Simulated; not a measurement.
# What KBiO3 (model cell, started as cubic perovskite with Bi in the octahedra) distorts into, part 2 of 3

Aim: this structure of KBiO3 (model cell, started as cubic perovskite with Bi in the octahedra) is to be tested for unstable modes, and one is followed downhill.

DFT PBEsol, scalar-relativistic, plane waves, PAW; PAW set soft_1.

So far, highest frequency on the path or at a solved wavevector (cm⁻¹): step 2 (phonons on a q mesh) 651. Also lowest frequency on the path (cm⁻¹): step 2 -139.

The structure was built from a prototype and need not be the compound's stable phase.

**4. The mode frozen in, largest atomic shift 0.32 Å**

The atoms are moved along the unstable eigenvector, the largest shift by 0.32 Å, with the cell fixed.

Contents of input.yaml:

```yaml
crystal:
  lattice:
    - [4.2031162942, 4.2031162942, 0.0]
    - [4.2031162942, 0.0, 4.2031162942]
    - [4.2031162942, 0.0, -4.2031162942]
  atoms:
    - { symbol: K, position: [0.0, 0.0, 0.0] }
    - { symbol: K, position: [0.0, 0.5, 0.5] }
    - { symbol: Bi, position: [0.5, 0.25, 0.75] }
    - { symbol: Bi, position: [0.5, 0.75, 0.25] }
    - { symbol: O, position: [0.5538348583, 0.0, 0.0] }
    - { symbol: O, position: [0.4461651417, 0.5, 0.5] }
    - { symbol: O, position: [0.0, 0.4461651417, 0.0] }
    - { symbol: O, position: [0.0, 0.0538348583, 0.5] }
    - { symbol: O, position: [0.5538348583, -0.0538348583, 0.5] }
    - { symbol: O, position: [0.4461651417, 0.5538348583, 0.0] }
kpoints:
  mp_grid: { grid: [8, 8, 8] }
hamiltonian:
  xc: pbesol
  pseudopotentials: { kind: paw, paw: { folder: soft_1 }, xc_functional: pbe }
scf:
  occupations: { method: methfessel_paxton, width: 0.2 }
output:
  forces: true
  stress: true
  eigenvalues: true
  write_density: true
  write_potential: true
  elf: true
  volumetric_format: npy
```

Run with:

```bash
$ dft run input.yaml --threads 4 --pin off --max-ram 16384MiB --backend cpu --events-out ev --progress --plain --runs-dir out
```

Numbers of over 12 decimals in the logs are rounded to 6 here.

Log:

```text
[...]
Crystal: 10 atoms, lattice volume = 148.506 Å³
Basis set: ecut = 420 eV, 2891 PW (Γ), exchange–correlation on 80×80×80 points (8 copies of the dense FFT grid, shifted against one another)
Bands: 52, of which v1, the nominal top of the filled ones, is band 42 counted from 1 (41 counted from 0)
Symmetry: 12 space group operations
[...]
k-points: 65 of 512
[...]
k-point 0: bands = [... 38 lower, 6.2046, 6.2429, 6.9261, 6.9261, 7.0731, 12.0452, 12.1694, 12.3071, ... 6 higher]
  k-point 1: bands = [... 38 lower, 6.2115, 6.2115, 6.8496, 6.8496, 7.0965, 11.2554, 12.5718, 12.5718, ... 6 higher]
  k-point 2: bands = [... 38 lower, 6.2435, 6.2435, 6.6962, 6.6962, 7.2079, 10.3143, 13.2479, 13.2479, ... 6 higher]
  k-point 64: bands = [... 38 lower, 6.1574, 6.2286, 6.3984, 6.7916, 8.9682, 9.3885, 13.9004, 14.2305, ... 6 higher]
[key lines of the parts left out:]
SCF converged after 8 iterations
Free energy (F): -30882.190972 eV
Fermi energy:    6.972046 eV
P = ⅓ Tr σ = -1.1538 GPa (-11.538 kbar)
```

Run time: 10 s. Hardware: 4 threads of Arm Neoverse V2, shared host; peak memory 0.7 GiB; 39 s of CPU time.

This step gave:

```
pressure                         : -1.154 GPa
gap on the k-mesh                : 0.09764 eV
energy from the undistorted cell : -11.80 meV/atom
```

The energy, extrapolated to zero smearing, is -11.80 meV/atom against the undistorted cell.

The run ends at a pressure of -1.15 GPa, with forces up to 0.034 eV/Å.

**5. Energy along the mode, all amplitudes (two of the runs are shown above)**

An imaginary frequency means negative curvature, so the energy should fall and then rise again as anharmonic terms take over.

This step gave:

```yaml
depth_at_the_lowest_point_sampled: 11.80 meV/atom
largest_atomic_shift_at_that_point: 0.32 Å
```

Table of energy from the parent by largest atomic shift:

```csv
largest atomic shift (Å),energy from the parent (meV/atom)
0.000,0
0.040,-0.461
0.080,-1.76
0.140,-4.83
0.220,-9.46
0.320,-11.8
0.450,3.34
0.600,72.4
```

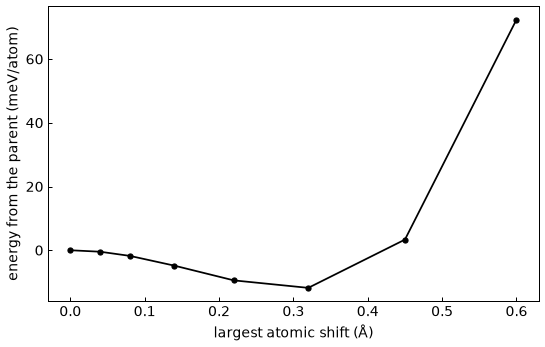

Energy from the parent, plotted against largest atomic shift.

Displacement at unit largest shift by atom:

```csv
atom,x (Å),y (Å),z (Å),size
K1,0.000,0.000,0.000,0.000
K2,0.000,0.000,0.000,0.000
Bi3,0.000,0.000,0.000,0.000
Bi4,0.000,0.000,0.000,0.000
O5,0.707,0.707,0.000,1.000
O6,-0.707,-0.707,0.000,1.000
O7,-0.707,0.000,-0.707,1.000
O8,0.707,0.000,0.707,1.000
O9,0.000,0.707,-0.707,1.000
O10,0.000,-0.707,0.707,1.000
```

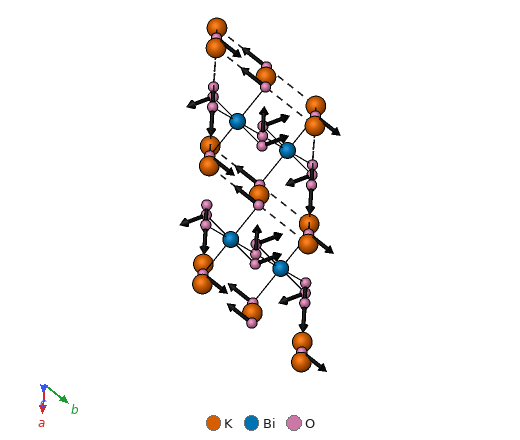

Displacement at unit largest shift as arrows, the longest 1.000 Å. 2×1×1 cells are drawn. Some periodic images of atoms are drawn too.

The lowest of the steps tried is at 0.32 Å, 11.8 meV/atom below the parent; the bottom of the well need not coincide with a step.

**6. Relaxation from the frozen mode**

Starting from the lowest point found, all atoms and the cell are let go, so that strain and other modes of the same symmetry can join in.

Edit input.yaml of step 4 so:

```diff
@@ -27,5 +27,6 @@
   eigenvalues: true
-  write_density: true
-  write_potential: true
-  elf: true
-  volumetric_format: npy
+relax:
+  adjacent_minimum: "off"
+  f_tol: 0.002
+  max_steps: 120
+  cell: { stress_tol: 0.03 }
```

Log:

```text
[...]
Crystal: 10 atoms, lattice volume = 148.506 Å³
Basis set: ecut = 420 eV, 2891 PW (Γ), exchange–correlation on 80×80×80 points (8 copies of the dense FFT grid, shifted against one another)
Bands: 52, of which v1, the nominal top of the filled ones, is band 42 counted from 1 (41 counted from 0)
Symmetry: 12 space group operations
[...]
k-points: 65 of 512
[...]
SCF iter   1: F=—  HF=-30884.851349 eV  |F-HF|=—  |Δ(HF+E_count)|=         —  Δρ=6.27e-2  dr2=6.19e0  ethr=3.10e-3  ⟨swp⟩=8.8  Hψ=15577  notcnv=0  defer=38
[...]
SCF iter   8: F=-30882.190972 eV  HF=-30882.190972 eV  |F-HF|=7.23e-9  |Δ(HF+E_count)|=   1.70e-8  S|Δr|=    0.00e0  Δρ=2.06e-6  dr2=4.20e-9  ethr=1.19e-10  ⟨swp⟩=15.0  Hψ=17271  notcnv=0
SCF 1 converged in 8 iterations: F = -30882.190972 eV  dr2 = 4.20e-9
[...]
relax step   1: F+E_penalty+E_count = -30882.19097224 eV  Δ(F+E_penalty+E_count) = +0.000e0 eV  max|allowed force component| = 2.371e-2 eV/Å  Δτ_max = 0.0000 Å  P = -1.154 GPa  Ω = 148.506 Å³  (8 SCF iters, dr2 threshold 1.00e-7 eV, accepted)
Crystal: 10 atoms, lattice volume = 146.403 Å³
Basis set: ecut = 420 eV, 2823 PW (Γ), exchange–correlation on 80×80×80 points (8 copies of the dense FFT grid, shifted against one another)
[...]
SCF iter   5: F=-30882.204475 eV  HF=-30882.204474 eV  |F-HF|=2.10e-7  |Δ(HF+E_count)|=   1.03e-5  S|Δr|=    0.00e0  Δρ=1.38e-5  dr2=1.48e-7  ethr=1.19e-9  ⟨swp⟩=7.3  Hψ=19054  notcnv=0
SCF 2 converged in 5 iterations: F = -30882.204475 eV  dr2 = 1.48e-7
[...]
relax step   2: F+E_penalty+E_count = -30882.20447456 eV  Δ(F+E_penalty+E_count) = -1.350e-2 eV  max|allowed force component| = 9.348e-3 eV/Å  Δτ_max = 0.0023 Å  P = +0.160 GPa  Ω = 146.403 Å³  energy of the carried Pulay correction = +4.058e-3 eV  (5 SCF iters, dr2 threshold 1.00e-6 eV, accepted)
Crystal: 10 atoms, lattice volume = 146.879 Å³
[...]
SCF iter   4: F=-30882.211599 eV  HF=-30882.211599 eV  |F-HF|=7.66e-7  |Δ(HF+E_count)|=   4.29e-8  S|Δr|=    0.00e0  Δρ=2.46e-5  dr2=8.25e-7  ethr=1.19e-9  ⟨swp⟩=9.1  Hψ=15527  notcnv=0
SCF 3 converged in 4 iterations: F = -30882.211599 eV  dr2 = 8.25e-7
relax step   3: F+E_penalty+E_count = -30882.21159873 eV  Δ(F+E_penalty+E_count) = -7.124e-3 eV  max|allowed force component| = 2.924e-3 eV/Å  Δτ_max = 0.0011 Å  P = -0.114 GPa  Ω = 146.879 Å³  energy of the carried Pulay correction = +3.135e-3 eV  (4 SCF iters, dr2 threshold 1.00e-6 eV, accepted)
[...]
relax step   4: F+E_penalty+E_count = -30882.21189300 eV  Δ(F+E_penalty+E_count) = -2.943e-4 eV  max|allowed force component| = 2.070e-3 eV/Å  Δτ_max = 0.0003 Å  P = -0.028 GPa  Ω = 146.760 Å³  energy of the carried Pulay correction = +3.367e-3 eV  (4 SCF iters, dr2 threshold 3.63e-8 eV, accepted)
[...]
relax step   5: F+E_penalty+E_count = -30882.21181659 eV  Δ(F+E_penalty+E_count) = +7.640e-5 eV  max|allowed force component| = 4.036e-3 eV/Å  Δτ_max = 0.0051 Å  P = -0.003 GPa  Ω = 146.777 Å³  energy of the carried Pulay correction = +3.333e-3 eV  (6 SCF iters, dr2 threshold 2.25e-9 eV, rejected (line search))
[...]
relax step   6: F+E_penalty+E_count = -30882.21196591 eV  Δ(F+E_penalty+E_count) = -7.291e-5 eV  max|allowed force component| = 1.035e-3 eV/Å  Δτ_max = 0.0024 Å  P = +0.013 GPa  Ω = 146.729 Å³  energy of the carried Pulay correction = +3.427e-3 eV  (7 SCF iters, accepted)
[...]
relax step   7: F+E_penalty+E_count = -30882.20886343 eV  Δ(F+E_penalty+E_count) = +3.102e-3 eV  max|allowed force component| = 9.872e-4 eV/Å  Δτ_max = 0.0000 Å  P = -0.028 GPa  Ω = 146.729 Å³  stress off target by 6.22e-2 GPa  SCF on the basis re-selected at this cell (its energy is not comparable with the rows above)  (6 SCF iters)
[...]
relax step   8: F+E_penalty+E_count = -30882.20899259 eV  Δ(F+E_penalty+E_count) = -1.292e-4 eV  max|allowed force component| = 1.653e-5 eV/Å  Δτ_max = 0.0013 Å  P = -0.001 GPa  Ω = 146.674 Å³  energy of the carried Pulay correction = +1.095e-4 eV  (5 SCF iters, dr2 threshold 9.66e-9 eV, accepted)
[...]
SCF iter   4: F=-30882.208875 eV  HF=-30882.208875 eV  |F-HF|=1.09e-11  |Δ(HF+E_count)|=  1.46e-10  S|Δr|=    0.00e0  Δρ=6.85e-8  dr2=4.92e-12  ethr=1.00e-12  ⟨swp⟩=7.7  Hψ=15896  notcnv=0
SCF 9 converged in 4 iterations: F = -30882.208875 eV  dr2 = 4.92e-12
relax step   9: F+E_penalty+E_count = -30882.20887498 eV  Δ(F+E_penalty+E_count) = +1.176e-4 eV  max|allowed force component| = 6.704e-6 eV/Å  Δτ_max = 0.0000 Å  P = -0.002 GPa  Ω = 146.674 Å³  stress off target by 4.73e-3 GPa  SCF on the basis re-selected at this cell (its energy is not comparable with the rows above)  (4 SCF iters)
[...]
SCF converged after 4 iterations
[...]
Free energy (F): -30882.208875 eV
[...]
Internal energy: -30882.225630 eV  (E = F + TS)
E sigma→0 (E₀):  -30882.213064 eV
Entropy (-TS):   0.016755 eV (1.676 meV/atom)
Fermi energy:    7.137100 eV
[...]
--- Stress (GPa, compression-positive) ---
       -0.002193       0.001266       0.001266
        0.001266      -0.002193      -0.001266
        0.001266      -0.001266      -0.002193
  P = ⅓ Tr σ = -0.0022 GPa (-0.022 kbar)
--- Band table (eV; the first three rows and the last of 65) ---
  k-point 0: bands = [... 38 lower, 6.3607, 6.4383, 7.0840, 7.0840, 7.2551, 12.2482, 12.3419, 12.6155, ... 6 higher]
  k-point 1: bands = [... 38 lower, 6.3448, 6.3896, 6.9986, 6.9986, 7.2814, 11.4736, 12.8827, 12.8827, ... 6 higher]
  k-point 2: bands = [... 38 lower, 6.3475, 6.3475, 6.8286, 6.8286, 7.4043, 10.5539, 13.5636, 13.5636, ... 6 higher]
  k-point 64: bands = [... 38 lower, 6.3106, 6.4086, 6.5430, 6.9608, 9.2242, 9.6531, 14.1463, 14.4148, ... 6 higher]
--- Relaxed structure (7 steps of the walk, 6 accepted, 2 SCFs on fresh bases) ---
  F+E_penalty+E_count = -30882.20887498 eV   max|allowed force component| = 6.704e-6 eV/Å   (the final SCF, on the basis selected at the relaxed cell)
  cell:  # Å, volume = 146.6742 Å³
    - [4.211406, 4.211406, 2.0816681711721685e-17]
    - [4.211406, 2.0816681711721685e-17, 4.211406]
    - [4.160431, 0.050975, -4.160431]
  atoms:
    - { symbol: K, position: [0, 0, 0] }
    - { symbol: K, position: [1.328147661294743e-18, 0.500000, 0.5] }
    - { symbol: Bi, position: [0.500000, 0.25, 0.750000] }
    - { symbol: Bi, position: [0.5, 0.750000, 0.25] }
    - { symbol: O, position: [0.553799, 1.2220897867589355e-18, -1.2524080950540324e-18] }
    - { symbol: O, position: [0.446201, 0.500000, 0.500000] }
    - { symbol: O, position: [8.673617379884035e-19, 0.446201, 0.0] }
    - { symbol: O, position: [8.673617379884035e-19, 0.053799, 0.500000] }
    - { symbol: O, position: [0.553799, -0.053799, 0.500000] }
    - { symbol: O, position: [0.446201, 0.553799, 5.551115123125783e-17] }
```

Elapsed: 63 s, on 4 threads; peak memory 0.74 GiB.

Step by step:

```csv
step,energy less that of the first step (eV),largest force component (eV/Å),pressure (GPa),volume (Å³)
1,0.0000,0.0237,-1.15,148.51
2,-0.0135,0.0093,0.16,146.40
3,-0.0206,0.0029,-0.11,146.88
4,-0.0209,0.0021,-0.03,146.76
5,-0.0208,0.0040,0.00,146.78
6,-0.0210,0.0010,0.01,146.73
7*,-0.0179,0.0010,-0.03,146.73
8,-0.0180,0.0000,0.00,146.67
9*,-0.0179,0.0000,0.00,146.67
```

Relaxation steps marked * repeat the geometry before them on a plane-wave basis chosen anew for their cell, so energy and pressure can jump there. Relaxation step 5 was tried and not accepted.

The run keeps the 12 symmetry operations that it works with, so distortions that break them were not tested.

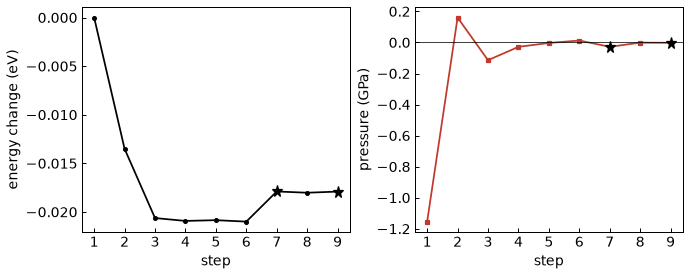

Energy and pressure along the relaxation. Stars mark steps on a basis chosen anew.

```csv
"conventional cell, symmetrised",before,after,change
a (Å),5.944,5.956,+0.2 %
b (Å),5.944,5.956,+0.2 %
c (Å),14.560,14.324,-1.6 %
volume (Å³/atom),14.85,14.67,-1.2 %
```

Final coordinates:

```cif
data_structure
_symmetry_space_group_name_H-M 'P 1'
_symmetry_Int_Tables_number 1
_cell_length_a 5.9558
_cell_length_b 5.9558
_cell_length_c 5.8840
_cell_angle_alpha 90.000
_cell_angle_beta 59.595
_cell_angle_gamma 60.000
_cell_volume 146.67
loop_
_atom_site_label
_atom_site_type_symbol
_atom_site_fract_x
_atom_site_fract_y
_atom_site_fract_z
_atom_site_occupancy
K1 K 0.00000 0.00000 0.00000 1
K2 K 0.00000 0.50000 0.50000 1
Bi3 Bi 0.50000 0.25000 0.75000 1
Bi4 Bi 0.50000 0.75000 0.25000 1
O5 O 0.55380 0.00000 0.00000 1
O6 O 0.44620 0.50000 0.50000 1
O7 O 0.00000 0.44620 0.00000 1
O8 O 0.00000 0.05380 0.50000 1
O9 O 0.55380 0.94620 0.50000 1
O10 O 0.44620 0.55380 0.00000 1
```

Numbers from this step:

| Property | Result |
| --- | --- |
| pressure | -0.002193 GPa |
| volume per atom | 14.67 Å³ |
| gap on the k-mesh | 0.1307 eV |

The distorted start has space group R-3c; the relaxation ends in R-3c.

**7. The new phase in its own primitive cell**

The relaxed structure is symmetrised, reduced to its primitive cell and relaxed tightly, as its phonons need.

Contents of input.yaml:

```yaml
crystal:
  lattice:
    - [2.9779135841, 1.7192992094, 4.7746214415]
    - [-2.9779135841, 1.7192992094, 4.7746214415]
    - [0.0, -3.4385984188, 4.7746214415]
  atoms:
    - { symbol: K, position: [0.75, 0.75, 0.75] }
    - { symbol: K, position: [0.25, 0.25, 0.25] }
    - { symbol: Bi, position: [0.5, 0.5, 0.5] }
    - { symbol: Bi, position: [0.0, 0.0, 0.0] }
    - { symbol: O, position: [0.3037992925, 0.75, 0.1962007075] }
    - { symbol: O, position: [0.6962007075, 0.25, 0.8037992925] }
    - { symbol: O, position: [0.1962007075, 0.3037992925, 0.75] }
    - { symbol: O, position: [0.8037992925, 0.6962007075, 0.25] }
    - { symbol: O, position: [0.25, 0.8037992925, 0.6962007075] }
    - { symbol: O, position: [0.75, 0.1962007075, 0.3037992925] }
kpoints:
  mp_grid: { grid: [6, 6, 6] }
hamiltonian:
  xc: pbesol
  pseudopotentials: { kind: paw, paw: { folder: soft_1 }, xc_functional: pbe }
scf:
  occupations: { method: methfessel_paxton, width: 0.2 }
output:
  forces: true
  stress: true
  eigenvalues: true
relax:
  adjacent_minimum: "off"
  f_tol: 0.001
  max_steps: 60
  cell: { stress_tol: 0.01 }
```

Log:

```text
[...]
Crystal: 10 atoms, lattice volume = 146.674 Å³
Basis set: ecut = 420 eV, 2823 PW (Γ), exchange–correlation on 80×80×80 points (8 copies of the dense FFT grid, shifted against one another)
Bands: 52, of which v1, the nominal top of the filled ones, is band 42 counted from 1 (41 counted from 0)
Symmetry: 12 space group operations
[...]
k-points: 32 of 216
[...]
- { symbol: Bi, position: [0.500000, 0.500000, 0.500000] }
    - { symbol: Bi, position: [0.0, 0.0, 0.0] }
    - { symbol: O, position: [0.303799, 0.75, 0.196201] }
    - { symbol: O, position: [0.696201, 0.250000, 0.803799] }
    - { symbol: O, position: [0.196201, 0.303799, 0.75] }
    - { symbol: O, position: [0.803799, 0.696201, 0.250000] }
    - { symbol: O, position: [0.25, 0.8037992925, 0.696201] }
    - { symbol: O, position: [0.75, 0.196201, 0.303799] }
[key lines of the parts left out:]
SCF converged after 5 iterations
Free energy (F): -30882.208735 eV
Fermi energy:    7.137948 eV
P = ⅓ Tr σ = -0.0033 GPa (-0.033 kbar)
```

Elapsed: 8.9 s, on 4 threads; peak memory 0.59 GiB.

Little changed from the start: no atom moved by 0.005 Å and no cell edge by 0.1 %.

Numbers from this step:

- pressure: -0.003256 GPa
- gap on the k-mesh: 0.1406 eV
- direct gap on mesh: 0.1710 eV

The largest force component left is 0.44 meV/Å and the pressure is -0.003 GPa, within the tolerances set. The cell now holds 14.67 Å³/atom.

(Part 2 of 3 ends here.)

[Logs are printed without paths, hosts, clocks, repeated set-up lines and the standing remarks that a program may print on its own settings, such as how far it seeks lower states.]

[Hosts, paths, dates, database ids (printed as entryN), source tags and the programs' standing remarks are cut or masked in the printed files.]
